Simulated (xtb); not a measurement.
# Geometry relaxation, with input and output: C₂H₁₀BGa (part 1 of 5)

System: C₂H₁₀BGa (GaMe2(k2-BH4)).
Method: GFN1-xTB (xtb 6.7.1).

The geometry comes from this level: GFN2-xTB.

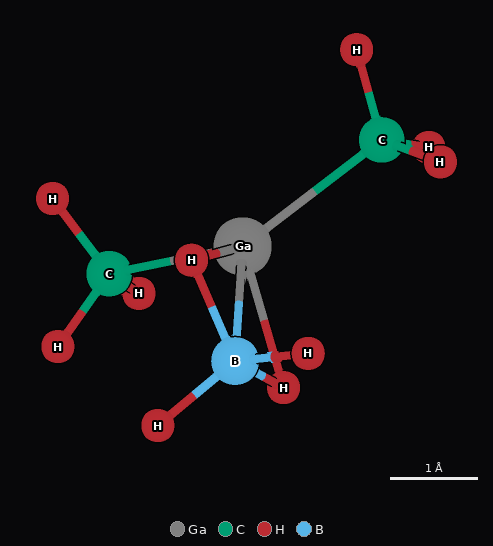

Fig. 1: The starting structure (ball-and-stick view, seen at a tilt). Sticks mark near contacts. Bond lengths as drawn: B–Ga 2.35 Å, B–H 1.18 to 1.28 Å, C–Ga 2.03 Å, C–H 1.09 Å and Ga–H 1.89 to 1.90 Å.

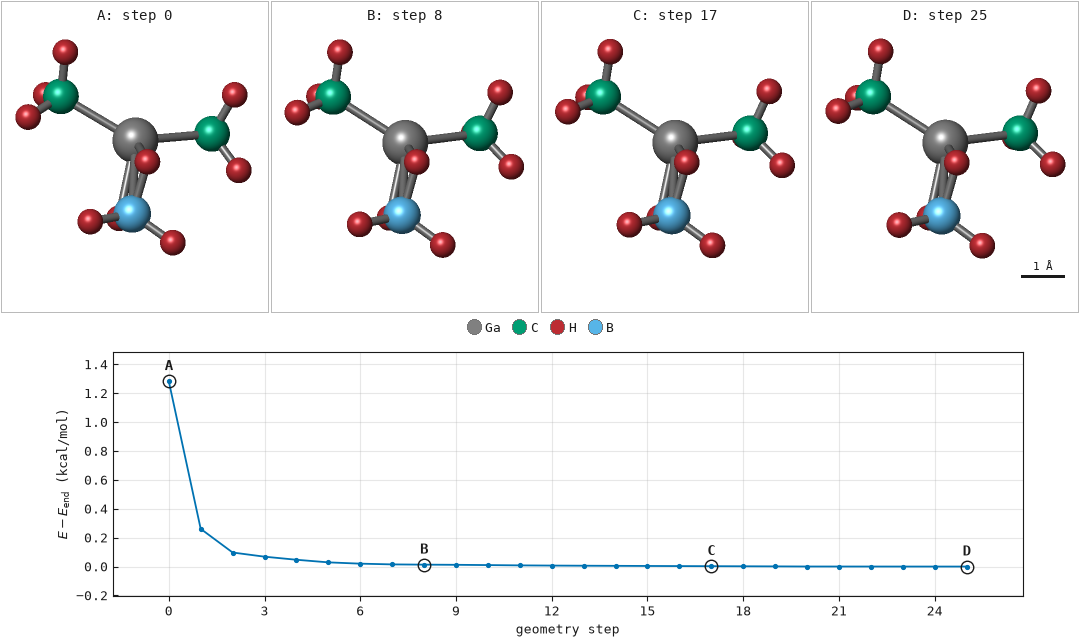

Fig. 2: Frames of the relaxation (ball-and-stick view, seen at a tilt) above the curves, on which the letters mark them (steps are counted from 0).

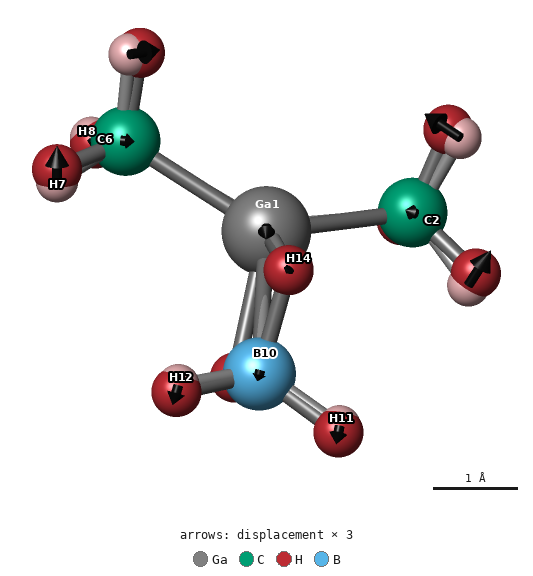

Fig. 3: Start (faint) and end (solid) with the displacements as black arrows, magnified 3 times (ball-and-stick view, seen at a tilt). The two geometries are laid on each other by the best rigid fit. The energy falls by 1.28 kcal/mol in 25 geometry steps. H5 moves most after the best rigid fit: 0.19 Å. Largest moves by element: H 0.19 Å, Ga 0.07 Å, C 0.06 Å, B 0.05 Å. Distances before and after: Ga1–H13 1.896 → 1.818 Å, Ga1–H14 1.885 → 1.817 Å, Ga1–B10 2.350 → 2.312 Å, B10–H13 1.282 → 1.305 Å. Among the angles that change: Ga1–C2–H4 109.2° → 113.7°, C2–Ga1–C6 132.8° → 128.3°, H13–B10–H14 106.8° → 103.3°. (Atoms are counted from 1 in the order of the input.)

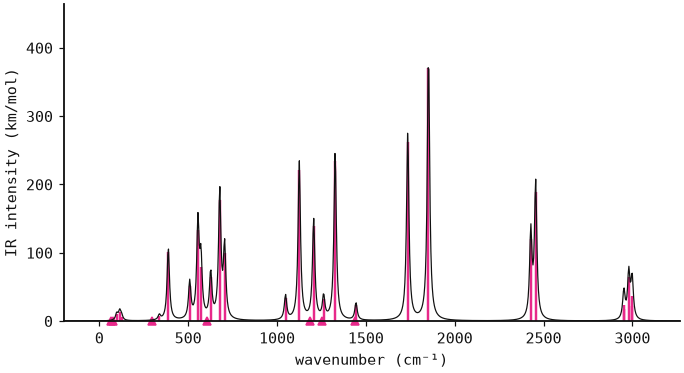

Fig. 4: Harmonic infrared spectrum, unscaled: sticks (degenerate modes added up, dark ones marked on the axis) with a Lorentzian envelope of 16 cm⁻¹ full width, scaled to the tallest stick. 36 modes from 66 to 2999 cm⁻¹, none imaginary. The strongest line is at 1852 cm⁻¹ (371 km/mol).

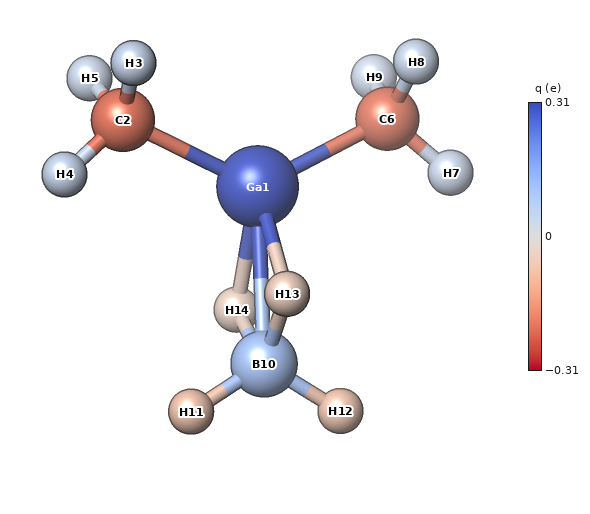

Fig. 5: Mulliken charges, as the colour of each atom (ball-and-stick view, seen at a tilt; atoms are numbered from 1 in the order of the input). By element: Ga +0.30, C −0.21, H −0.08 to +0.04 and B +0.11 e.

The input that produced these results follows, with the program's output.

Input file (struc.xyz)
```
14
GaMe2(k2-BH4)
Ga     0.19016000    -0.16519000     0.13412000
C     -0.35276000    -0.65034000     2.03330000
H     -0.30214000    -1.72816000     2.21418000
H     -1.38160000    -0.32109000     2.20918000
H      0.28970000    -0.16193000     2.77259000
C      1.80948000    -0.63642000    -1.00282000
H      1.65410000    -0.26736000    -2.02137000
H      1.97357000    -1.71709000    -1.05196000
H      2.72550000    -0.18181000    -0.61354000
B     -1.36850000     1.20610000    -0.96803000
H     -2.35346000     1.54020000    -0.41270000
H     -1.16040000     1.56734000    -2.07084000
H     -1.34659000    -0.07583000    -0.97334000
H     -0.37704000     1.59158000    -0.24877000
```

File .CHRG
```
0
```

File .UHF
```
0
```

Launched with:
```bash
xtb struc.xyz --gfn 1 --ohess vtight > struc.out 2> xtb.err
```

What the program printed
```
* xtb version 6.7.1
   ID    Z sym.   atoms
    1   31 Ga     1
    2    6 C      2, 6
    3    1 H      3-5, 7-9, 11-14
    4    5 B      10

           -------------------------------------------------
          |                Calculation Setup                |
           -------------------------------------------------

          program call               : xtb struc.xyz --gfn 1 --ohess vtight
          coordinate file            : struc.xyz
          omp threads                :                     1

           -------------------------------------------------
          |                 G F N 1 - x T B                 |
           -------------------------------------------------

      * Hamiltonian:
        H0-scaling (s, p, d)           1.850000    2.250000    2.000000
        zeta-weighting                 0.000000
      * Dispersion:
        s8                             2.400000
        a1                             0.630000
        a2                             5.000000
        s9                             0.000000
      * Repulsion:
        kExp                           1.500000
        rExp                           1.000000
      * Coulomb:
        alpha                          2.000000
        third order                    atomic
        anisotropic                    false
      * Halogen bond correction:
        rad-scale                      1.300000
        damping                        0.440000

          ...................................................
          :                      SETUP                      :
          :.................................................:
          :  # basis functions                  42          :
          :  # atomic orbitals                  41          :
          :  # shells                           29          :
          :  # electrons                        24          :
          :  # halogen bonds                     0          :
          :  max. iterations                   250          :
          :  Hamiltonian                  GFN1-xTB          :
          :  restarted?                      false          :
          :  GBSA solvation                  false          :
          :  PC potential                    false          :
          :  electronic temp.          300.0000000     K    :
          :  accuracy                    1.0000000          :
          :  -> integral cutoff          0.2500000E+02      :
          :  -> integral neglect         0.1000000E-07      :
          :  -> SCF convergence          0.1000000E-05 Eh   :
          :  -> wf. convergence          0.2000000E-04 e    :
          :  Broyden damping             0.4000000          :
          :  net charge                          0          :
          :  unpaired electrons                  0          :
          ...................................................

 iter      E             dE          RMSdq      gap      omega  full diag
   1    -12.4079670 -0.124080E+02  0.753E+00    5.47       0.0  T
   2    -12.4124135 -0.444649E-02  0.456E+00    5.62       1.0  T
   3    -12.4127653 -0.351743E-03  0.469E-01    5.62       1.0  T
   4    -12.4134708 -0.705493E-03  0.183E-01    5.62       1.0  T
   5    -12.4135604 -0.896485E-04  0.145E-02    5.62       1.8  T
   6    -12.4135610 -0.540204E-06  0.268E-03    5.62      10.0  T
   7    -12.4135610 -0.215536E-07  0.193E-04    5.62     138.6  T
   8    -12.4135610 -0.619433E-10  0.778E-05    5.62     343.5  T

   *** convergence criteria satisfied after 8 iterations ***

         #    Occupation            Energy/Eh            Energy/eV
      -------------------------------------------------------------
         1        2.0000           -0.6151240             -16.7384
       ...           ...                  ...                  ...
         6        2.0000           -0.5103798             -13.8881
         7        2.0000           -0.5084123             -13.8346
         8        2.0000           -0.5077328             -13.8161
         9        2.0000           -0.4556959             -12.4001
        10        2.0000           -0.4464544             -12.1486
        11        2.0000           -0.4332358             -11.7889
        12        2.0000           -0.4141851             -11.2706 (HOMO)
        13                         -0.2076308              -5.6499 (LUMO)
        14                         -0.1622037              -4.4138
        15                         -0.1258901              -3.4256
        16                         -0.1175144              -3.1977
        17                         -0.1099036              -2.9906
       ...                                ...                  ...
        41                          0.8529622              23.2103
      -------------------------------------------------------------
                  HL-Gap            0.2065544 Eh            5.6206 eV
             Fermi-level           -0.3109080 Eh           -8.4602 eV

 SCC (total)                   0 d,  0 h,  0 min,  0.009 sec
 SCC setup                      ...        0 min,  0.000 sec (  1.122%)
 Dispersion                     ...        0 min,  0.000 sec (  0.632%)
 classical contributions        ...        0 min,  0.000 sec (  0.627%)
 integral evaluation            ...        0 min,  0.002 sec ( 23.654%)
 iterations                     ...        0 min,  0.002 sec ( 25.669%)
 molecular gradient             ...        0 min,  0.004 sec ( 46.543%)
 printout                       ...        0 min,  0.000 sec (  1.604%)

         :::::::::::::::::::::::::::::::::::::::::::::::::::::
         ::                     SUMMARY                     ::
         :::::::::::::::::::::::::::::::::::::::::::::::::::::
         :: total energy             -12.269779288241 Eh    ::
         :: gradient norm              0.020751991307 Eh/a0 ::
         :: HOMO-LUMO gap              5.620630134959 eV    ::
         ::.................................................::
         :: SCC energy               -12.413560980742 Eh    ::
         :: -> electrostatic           0.004261565879 Eh    ::
         :: repulsion energy           0.147676226442 Eh    ::
         :: dispersion energy         -0.003894533940 Eh    ::
         :: halogen bond corr.         0.000000000000 Eh    ::
         :: add. restraining           0.000000000000 Eh    ::
         :: total charge               0.000000000000 e     ::
         :::::::::::::::::::::::::::::::::::::::::::::::::::::

      -----------------------------------------------------------
     |                   =====================                   |
     |                        A N C O P T                        |
     |                   =====================                   |
     |               Approximate Normal Coordinate               |
     |                Rational Function Optimizer                |
      -----------------------------------------------------------
      -----------------------------------------------------------
     |                   =====================                   |
     |                        A N C O P T                        |
     |                   =====================                   |
     |               Approximate Normal Coordinate               |
     |                Rational Function Optimizer                |
      -----------------------------------------------------------

          ...................................................
          :                      SETUP                      :
          :.................................................:
          :   optimization level         verytight          :
          :   max. optcycles                   280          :
          :   ANC micro-cycles                  20          :
          :   degrees of freedom                36          :
          :.................................................:
          :   RF solver                   davidson          :
          :   write xtbopt.log                true          :
          :   linear?                        false          :
          :   energy convergence         0.1000000E-06 Eh   :
          :   grad. convergence          0.2000000E-03 Eh/α :
          :   maxmium RF displ.          1.0000000          :
          :   Hlow (freq-cutoff)         0.1000000E-01      :
          :   Hmax (freq-cutoff)         5.0000000          :
          :   S6 in model hess.         20.0000000          :
          ...................................................

generating ANC from exact Hessian ...
Using Lindh-Hessian (1995)
 Shifting diagonal of input Hessian by    1.0381203556158552E-002
 Lowest  eigenvalues of input Hessian
    0.010000    0.000000    0.000000    0.000000    0.000000    0.000000
    0.000000    0.010711    0.011076    0.011549    0.011846    0.011922
    0.013205    0.028346    0.028793    0.029553    0.031006    0.031820
 Highest eigenvalues
    0.769933    0.853618    1.043307    1.044922    1.049537    1.051763

........................................................................
.............................. CYCLE    1 ..............................
........................................................................

 iter      E             dE          RMSdq      gap      omega  full diag
   1    -12.4135610 -0.124136E+02  0.196E-05    5.62       0.0  T
   2    -12.4135610 -0.811795E-12  0.783E-06    5.62    3412.5  T
   3    -12.4135610 -0.888178E-13  0.151E-06    5.62   17646.1  T
     SCC iter.                  ...        0 min,  0.001 sec
     gradient                   ...        0 min,  0.004 sec
 * total energy  :   -12.2697793 Eh     change       -0.7183587E-11 Eh
   gradient norm :     0.0207517 Eh/α   predicted     0.0000000E+00 (-100.00%)
   displ. norm   :     0.1808274 α      lambda       -0.2605369E-02
   maximum displ.:     0.1180658 α      in ANC's #16, #8, #24, ...

........................................................................
.............................. CYCLE    2 ..............................
........................................................................

 iter      E             dE          RMSdq      gap      omega  full diag
   1    -12.4130772 -0.124131E+02  0.115E-01    5.82       0.0  T
   2    -12.4131157 -0.385474E-04  0.493E-02    5.81       1.0  T
   3    -12.4131161 -0.375496E-06  0.182E-02    5.80       1.5  T
   4    -12.4131161 -0.249427E-07  0.160E-03    5.81      16.7  T
   5    -12.4131161 -0.607219E-08  0.478E-04    5.81      55.9  T
   6    -12.4131161 -0.499389E-09  0.468E-05    5.81     570.8  T
   7    -12.4131161 -0.348699E-11  0.898E-06    5.81    2976.3  T
     SCC iter.                  ...        0 min,  0.002 sec
     gradient                   ...        0 min,  0.004 sec
 * total energy  :   -12.2714090 Eh     change       -0.1629718E-02 Eh
   gradient norm :     0.0071161 Eh/α   predicted    -0.1345281E-02 ( -17.45%)
   displ. norm   :     0.1164046 α      lambda       -0.4646942E-03
   maximum displ.:     0.0801051 α      in ANC's #4, #8, #24, ...

........................................................................
.............................. CYCLE    3 ..............................
........................................................................

 iter      E             dE          RMSdq      gap      omega  full diag
   1    -12.4122851 -0.124123E+02  0.772E-02    5.95       0.0  T
   2    -12.4123248 -0.397133E-04  0.293E-02    5.93       1.0  T
   3    -12.4123252 -0.431164E-06  0.130E-02    5.93       2.0  T
   4    -12.4123252 -0.151291E-07  0.131E-03    5.93      20.4  T
   5    -12.4123252 -0.509521E-08  0.580E-04    5.93      46.1  T
   6    -12.4123252 -0.844009E-09  0.323E-05    5.93     826.4  T
   7    -12.4123252 -0.335731E-11  0.582E-06    5.93    4592.8  T
     SCC iter.                  ...        0 min,  0.002 sec
     gradient                   ...        0 min,  0.004 sec
 * total energy  :   -12.2716702 Eh     change       -0.2611595E-03 Eh
   gradient norm :     0.0025401 Eh/α   predicted    -0.2354941E-03 (  -9.83%)
   displ. norm   :     0.0709925 α      lambda       -0.5907705E-04
   maximum displ.:     0.0645341 α      in ANC's #4, #8, #11, ...

........................................................................
.............................. CYCLE    4 ..............................
........................................................................
```

The xtb run behind this (14 atoms in its input) needed 0.91 s of wall time on one thread of AMD EPYC 9R45 (Zen 5). The host was shared, so the time is rough.
